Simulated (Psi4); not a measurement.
# Single-point calculation of AlNH₃O₂

AlNH₃O₂, multiplicity 2, computed with PBE0/def2-TZVP, UKS, dispersion D4 (Psi4 1.11).

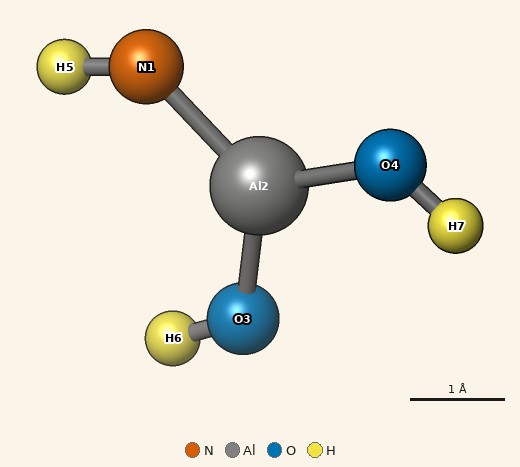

The structure (ball-and-stick view, seen at a tilt; atoms are numbered from 1 in the order of the input). Sticks mark near contacts. Bond lengths as drawn: Al–N 1.76 Å, Al–O 1.69 Å, H–N 1.01 Å and H–O 0.95 to 0.96 Å.

### The input (input.in)
```
memory 1600 MB

molecule system {
  0 2
  N     -0.85680182     2.59062554     0.30046645
  Al     0.04138500    -0.59394092    -0.02872384
  O      2.96573618    -1.52330823    -0.94656382
  O     -2.15447675    -2.82721926     0.61264921
  H      0.25095563     4.10070569    -0.01700754
  H      4.32180365    -0.40402345    -1.34680781
  H     -1.80053105    -4.59165654     0.47469920
  units bohr
  symmetry c1
}

set globals {
  basis def2-TZVP
  reference uks
}

energy("pbe0-d4")
print_variables()
```

Hardware: 1 thread of AMD EPYC (Zen 3), 128 GiB of memory available, shared host.

Command:
```bash
psi4 input.in input.out -n 1
```

### Output
```
Psi4 1.11 release

   => Loading Basis Set <=

    Name: DEF2-TZVP
    Role: ORBITAL
    Keyword: BASIS

   => PBE0-D4(BJ,EEQ)ATM: Empirical Dispersion <=

        a1 =       0.400856
        a2 =       5.029288
       alp =      16.000000
        s6 =       1.000000
        s8 =       1.200655
        s9 =       1.000000
        ga =       3.000000
        gc =       2.000000
        wf =       6.000000

         ---------------------------------------------------------
                                   SCF
                              UKS Reference
                        1 Threads,   1525 MiB Core
         ---------------------------------------------------------

  ==> Geometry <==

    Molecular point group: c1
    Full point group: C1

    Geometry (in Bohr), charge = 0, multiplicity = 2:

       Center              X                  Y                   Z               Mass
    ------------   -----------------  -----------------  -----------------  -----------------
         N           -0.921128820044     3.251656973326     0.337369680584    14.003074004430
         AL          -0.022942000044     0.067090513326     0.008179390584    26.981538530000
         O            2.901409179956    -0.862276796674    -0.909660589416    15.994914619570
         O           -2.218803750044    -2.166187826674     0.649552440584    15.994914619570
         H            0.186628629956     4.761737123326     0.019895690584     1.007825032230
         H            4.257476649956     0.257007983326    -1.309904579416     1.007825032230
         H           -1.864858050044    -3.930625106674     0.511602430584     1.007825032230

  Running in c1 symmetry.

  Rotational constants: A =      0.22409  B =      0.21840  C =      0.11060 [cm^-1]
  Rotational constants: A =   6718.07228  B =   6547.35115  C =   3315.80658 [MHz]
  Nuclear repulsion =  152.246333758307202

  Charge       = 0
  Multiplicity = 2
  Electrons    = 39
  Nalpha       = 20
  Nbeta        = 19

  ==> Algorithm <==

  SCF Algorithm Type is DF.
  DIIS enabled.
  MOM disabled.
  Fractional occupation disabled.
  Guess Type is SAD.
  Energy threshold   = 1.00e-06
  Density threshold  = 1.00e-06
  Integral threshold = 1.00e-12

  ==> Primary Basis <==

  Basis Set: DEF2-TZVP
    Blend: DEF2-TZVP
    Number of shells: 58
    Number of basis functions: 148
    Number of Cartesian functions: 168
    Spherical Harmonics?: true
    Max angular momentum: 3

  ==> DFT Potential <==

   => LibXC <=

    Version 7.1.2

   => Composite Functional: PBE0-D4BJEEQATM <=

    PBE0-d4bjeeqatm Hyb-GGA Exchange-Correlation Functional

    Deriv               =              1
    GGA                 =           TRUE
    Meta                =          FALSE

    Exchange Hybrid     =           TRUE
    MP2 Hybrid          =          FALSE

   => Exchange Functionals <=

    0.7500   Perdew, Burke & Ernzerhof

   => Exact (HF) Exchange <=

    0.2500               HF

   => Correlation Functionals <=

    1.0000   Perdew, Burke & Ernzerhof

   => LibXC Density Thresholds  <==

    XC_HYB_GGA_XC_PBEH:  1.00E-15

   => Molecular Quadrature <=

    Radial Scheme          =       TREUTLER
    Pruning Scheme         =           NONE
    Nuclear Scheme         =       TREUTLER

    Blocking Scheme        =         OCTREE
    BS radius alpha        =              1
    Pruning alpha          =              1
    Radial Points          =             75
    Spherical Points       =            302
    Total Points           =         152735
    Total Blocks           =           1189
    Max Points             =            256
    Max Functions          =            144
    Weights Tolerance      =       1.00E-15

   => Loading Basis Set <=

    Name: (DEF2-TZVP AUX)
    Role: JKFIT
    Keyword: DF_BASIS_SCF

  ==> Integral Setup <==

  DFHelper Memory: AOs need 0.071 GiB; user supplied 0.666 GiB.
  SCF_SUBTYPE=INCORE selected. In-core MEM_DF algorithm will be used.
  Using in-core AOs.

  ==> MemDFJK: Density-Fitted J/K Matrices <==

    J tasked:                   Yes
    K tasked:                   Yes
    wK tasked:                   No
    Memory [MiB]:               682
    Algorithm:                 Core
    Schwarz Cutoff:           1E-12
    Mask sparsity (%):       2.9858
    Fitting Condition:        1E-10

   => Auxiliary Basis Set <=

  Basis Set: (DEF2-TZVP AUX)
    Blend: DEF2-UNIVERSAL-JKFIT
    Number of shells: 131
    Number of basis functions: 413
    Number of Cartesian functions: 494
    Spherical Harmonics?: true
    Max angular momentum: 4

  Cached 100.0% of DFT collocation blocks in 0.451 [GiB].

  Minimum eigenvalue in the overlap matrix is 3.5876713336E-03.
  Reciprocal condition number of the overlap matrix is 6.5063734139E-04.
    Using symmetric orthogonalization.

  ==> Pre-Iterations <==

  SCF Guess: Superposition of Atomic Densities via on-the-fly atomic UHF (no occupation information).

   -------------------------
    Irrep   Nso     Nmo
   -------------------------
     A        148     148
   -------------------------
    Total     148     148
   -------------------------

  ==> Iterations <==

                           Total Energy        Delta E     RMS |[F,P]|

   @DF-UKS iter SAD:  -448.17268811070255   -4.48173e+02   0.00000e+00
   @DF-UKS iter   1:  -448.75974367350898   -5.87056e-01   7.96259e-03 ADIIS/DIIS
   @DF-UKS iter   2:  -448.00835180906296    7.51392e-01   1.19727e-02 ADIIS/DIIS
   @DF-UKS iter   3:  -449.25059803818999   -1.24225e+00   1.16655e-03 ADIIS/DIIS
   @DF-UKS iter   4:  -449.25927472656559   -8.67669e-03   6.14464e-04 ADIIS/DIIS
   @DF-UKS iter   5:  -449.26271561885324   -3.44089e-03   9.02747e-05 DIIS
   @DF-UKS iter   6:  -449.26277081208042   -5.51932e-05   1.83568e-05 DIIS
   @DF-UKS iter   7:  -449.26277372377302   -2.91169e-06   9.39605e-06 DIIS
   @DF-UKS iter   8:  -449.26277440325043   -6.79477e-07   3.41755e-06 DIIS
   @DF-UKS iter   9:  -449.26277453672100   -1.33471e-07   8.27408e-07 DIIS
  Energy and wave function converged.

  ==> Post-Iterations <==

   Electrons on quadrature grid:
      Nalpha   =   19.9999913652 ; deviation = -8.635e-06
      Nbeta    =   18.9999966491 ; deviation = -3.351e-06
      Ntotal   =   38.9999880142 ; deviation = -1.199e-05

   @Spin Contamination Metric:   3.195043372E-03
   @S^2 Expected:                7.500000000E-01
   @S^2 Observed:                7.531950434E-01
   @S   Expected:                5.000000000E-01
   @S   Observed:                5.000000000E-01

    Orbital Energies [Eh]
    ---------------------

    Alpha Occupied:

       1A    -56.137090     2A    -19.189208     3A    -19.187825
       4A    -14.391287     5A     -4.170724     6A     -2.705869
       7A     -2.699253     8A     -2.697611     9A     -1.004661
      10A     -0.995459    11A     -0.845745    12A     -0.530425
      13A     -0.505961    14A     -0.454480    15A     -0.367274
      16A     -0.360713    17A     -0.355159    18A     -0.335197
      19A     -0.330933    20A     -0.293536

    Alpha Virtual:

      21A     -0.014650    22A      0.031919    23A      0.051340
      24A      0.068079    25A      0.090253    26A      0.135860
      27A      0.155130    28A      0.199890    29A      0.216980
      30A      0.235339    31A      0.248519    32A      0.254598
      33A      0.259889    34A      0.313879    35A      0.335437
      36A      0.402625    37A      0.430843    38A      0.446658
      39A      0.472795    40A      0.499992    41A      0.507692
      42A      0.525622    43A      0.530346    44A      0.556819
      45A      0.562730    46A      0.601418    47A      0.646083
      48A      0.700396    49A      0.715967    50A      0.725735
      51A      0.734460    52A      0.735958    53A      0.784089
      54A      0.801669    55A      0.814039    56A      0.823038
      57A      0.837285    58A      0.873791    59A      0.879890
      60A      0.986910    61A      1.095267    62A      1.098853
      63A      1.121532    64A      1.166568    65A      1.355183
      66A      1.356593    67A      1.408858    68A      1.431760
      69A      1.497251    70A      1.537113    71A      1.610855
      72A      1.654115    73A      1.704544    74A      1.797902
      75A      1.821854    76A      1.902669    77A      1.941981
      78A      1.967754    79A      1.974784    80A      1.986161
      81A      2.007831    82A      2.052870    83A      2.104492
      84A      2.154781    85A      2.194481    86A      2.203553
      87A      2.244359    88A      2.293039    89A      2.371143
      90A      2.416369    91A      2.501385    92A      2.558062
      93A      2.584779    94A      2.709826    95A      2.731120
      96A      2.762706    97A      2.788501    98A      2.882075
      99A      2.946309   100A      3.157816   101A      3.185689
     102A      3.334455   103A      3.457399   104A      3.839559
     105A      3.855198   106A      3.903006   107A      3.926692
     108A      3.939987   109A      4.044410   110A      4.261775
     111A      4.370828   112A      4.554482   113A      4.676176
     114A      4.759755   115A      4.974676   116A      5.026205
     117A      5.135839   118A      5.162537   119A      5.173965
     120A      5.174227   121A      5.178032   122A      5.190315
     123A      5.194751   124A      5.225454   125A      5.443494
     126A      5.455855   127A      5.486510   128A      5.511425
     129A      5.534772   130A      6.269778   131A      6.321150
     132A      6.357840   133A      6.435140   134A      6.507676
     135A      6.559078   136A      6.578578   137A      6.664744
     138A      6.747489   139A      6.794889   140A      7.056499
     141A      7.138394   142A      8.129382   143A      9.227646
     144A      9.788045   145A      9.820338   146A     31.682340
     147A     43.516729   148A     43.556993

    Beta Occupied:

       1A    -56.137112     2A    -19.188994     3A    -19.187561
       4A    -14.372777     5A     -4.170729     6A     -2.705413
       7A     -2.699388     8A     -2.697740     9A     -1.004063
      10A     -0.994874    11A     -0.786638    12A     -0.529044
      13A     -0.505411    14A     -0.438225    15A     -0.364684
      16A     -0.354986    17A     -0.349182    18A     -0.329120
      19A     -0.274233

    Beta Virtual:

      20A     -0.130107    21A     -0.009970    22A      0.052783
      23A      0.052853    24A      0.072643    25A      0.092842
      26A      0.137475    27A      0.158316    28A      0.202225
      29A      0.223586    30A      0.242703    31A      0.250129
      32A      0.264720    33A      0.267353    34A      0.317567
      35A      0.339405    36A      0.431209    37A      0.449060
      38A      0.456303    39A      0.482741    40A      0.507967
      41A      0.510379    42A      0.526946    43A      0.534504
      44A      0.559625    45A      0.566860    46A      0.610164
      47A      0.651049    48A      0.702027    49A      0.726277
      50A      0.731691    51A      0.735144    52A      0.740404
      53A      0.784844    54A      0.805587    55A      0.817877
      56A      0.837995    57A      0.846824    58A      0.877896
      59A      0.881256    60A      0.999250    61A      1.098497
      62A      1.124622    63A      1.129402    64A      1.175625
      65A      1.360715    66A      1.373020    67A      1.422070
      68A      1.434605    69A      1.523253    70A      1.554837
      71A      1.621851    72A      1.661124    73A      1.705278
      74A      1.803099    75A      1.823796    76A      1.907145
      77A      1.943356    78A      1.970045    79A      1.976847
      80A      2.006576    81A      2.010991    82A      2.074123
      83A      2.105908    84A      2.185935    85A      2.206955
      86A      2.210216    87A      2.289989    88A      2.296519
      89A      2.374261    90A      2.416889    91A      2.503117
      92A      2.563811    93A      2.595162    94A      2.711051
      95A      2.732718    96A      2.764280    97A      2.797039
      98A      2.887499    99A      2.946775   100A      3.162907
     101A      3.209900   102A      3.337243   103A      3.457957
     104A      3.841212   105A      3.856037   106A      3.953380
     107A      3.983656   108A      4.001708   109A      4.086109
     110A      4.317317   111A      4.379630   112A      4.630217
     113A      4.756006   114A      4.831558   115A      4.986726
     116A      5.056071   117A      5.136659   118A      5.163179
     119A      5.174717   120A      5.175368   121A      5.179448
     122A      5.191190   123A      5.195614   124A      5.226146
     125A      5.444305   126A      5.456550   127A      5.487078
     128A      5.512244   129A      5.550766   130A      6.270340
     131A      6.321893   132A      6.358813   133A      6.436132
     134A      6.508158   135A      6.560033   136A      6.579562
     137A      6.665471   138A      6.747600   139A      6.795062
     140A      7.056709   141A      7.138675   142A      8.130093
     143A      9.228122   144A      9.788382   145A      9.820189
     146A     31.701363   147A     43.516958   148A     43.557199

    Final Occupation by Irrep:
              A
    DOCC [    19 ]
    SOCC [     1 ]
    NA   [    20 ]
    NB   [    19 ]

  @DF-UKS Final Energy:  -449.26277453672100

   => Energetics <=

    Nuclear Repulsion Energy =            152.2463337583072018
    One-Electron Energy =                -924.8322725146344965
    Two-Electron Energy =                 356.4047571803650385
    DFT Exchange-Correlation Energy =     -33.0782771708326777
    Empirical Dispersion Energy =          -0.0033157899260547
    VV10 Nonlocal Energy =                  0.0000000000000000
    Total Energy =                       -449.2627745367209968

  UHF NO Occupations:
  HONO-2 :   18  A 1.9997643
  HONO-1 :   19  A 1.9988934
  HONO-0 :   20  A 1.0000000
  LUNO+0 :   21  A 0.0011066
  LUNO+1 :   22  A 0.0002357
  LUNO+2 :   23  A 0.0002045
  LUNO+3 :   24  A 0.0000436

Computation Completed

Properties will be evaluated at   0.000000,   0.000000,   0.000000 [a0]

Properties computed using the SCF density matrix

 Multipole Moments:

 ------------------------------------------------------------------------------------
     Multipole            Electronic (a.u.)      Nuclear  (a.u.)        Total (a.u.)
 ------------------------------------------------------------------------------------

 L = 1.  Multiply by 2.5417464519 to convert [e a0] to [Debye]
 Dipole X            :         -0.4028399            1.2939429            0.8911030
 Dipole Y            :         -0.2736865            0.4941785            0.2204920
 Dipole Z            :          0.1198948           -0.3913518           -0.2714570
 Magnitude           :                                                    0.9572723

 ------------------------------------------------------------------------------------

	total time  =         17 seconds =       0.28 minutes

  Variable Map:
  ----------------------------------------------------------------------------
  "CURRENT ENERGY"                                  =>    -449.262774536721
  "CURRENT REFERENCE ENERGY"                        =>    -449.262774536721
  "DD SOLVATION ENERGY"                             =>       0.000000000000
  "DFT FUNCTIONAL TOTAL ENERGY"                     =>    -449.259458746795
  "DFT TOTAL ENERGY"                                =>    -449.262774536721
  "DFT VV10 ENERGY"                                 =>       0.000000000000
  "DFT XC ENERGY"                                   =>     -33.078277170833
  "DISPERSION CORRECTION ENERGY"                    =>      -0.003315789926
  "GRID ELECTRONS ALPHA"                            =>      19.999991365163
  "GRID ELECTRONS BETA"                             =>      18.999996649086
  "GRID ELECTRONS TOTAL"                            =>      38.999988014249
  "NUCLEAR REPULSION ENERGY"                        =>     152.246333758307
  "ONE-ELECTRON ENERGY"                             =>    -924.832272514634
  "PBE0-D4(BJ,EEQ)ATM DISPERSION CORRECTION ENERGY" =>      -0.003315789926
  "PCM POLARIZATION ENERGY"                         =>       0.000000000000
  "PE ENERGY"                                       =>       0.000000000000
  "SCF ITERATION ENERGY"                            =>    -449.262774536721
  "SCF ITERATIONS"                                  =>       9.000000000000
  "SCF TOTAL ENERGY"                                =>    -449.262774536721
  "TWO-ELECTRON ENERGY"                             =>     356.404757180365
  "XC GRID RADIAL POINTS"                           =>      75.000000000000
  "XC GRID SPHERICAL POINTS"                        =>     302.000000000000
  "XC GRID TOTAL POINTS"                            =>  152735.000000000000

  Array Variable Map:
  ----------------------------------------------------------------------------
  "CURRENT DIPOLE"                                  =>       0.891103014180 ... -0.271457041335 1 by 3
  "SCF DIPOLE"                                      =>       0.891103014180 ... -0.271457041335 1 by 3
  "SCF TOTAL ENERGIES"                              =>    -448.172688110703 ... -449.262774536721 1 by 10

    Psi4 run time: 0:00:16.49
```

### Results in brief

- outcome: converged
- total energy: −449.262775 hartree
- dispersion energy: −0.003316 hartree
- basis functions: 148
- ⟨S²⟩: 0.753
- dipole moment: 2.43 D
- wall time: 18 s
- peak memory: 0.74 GiB
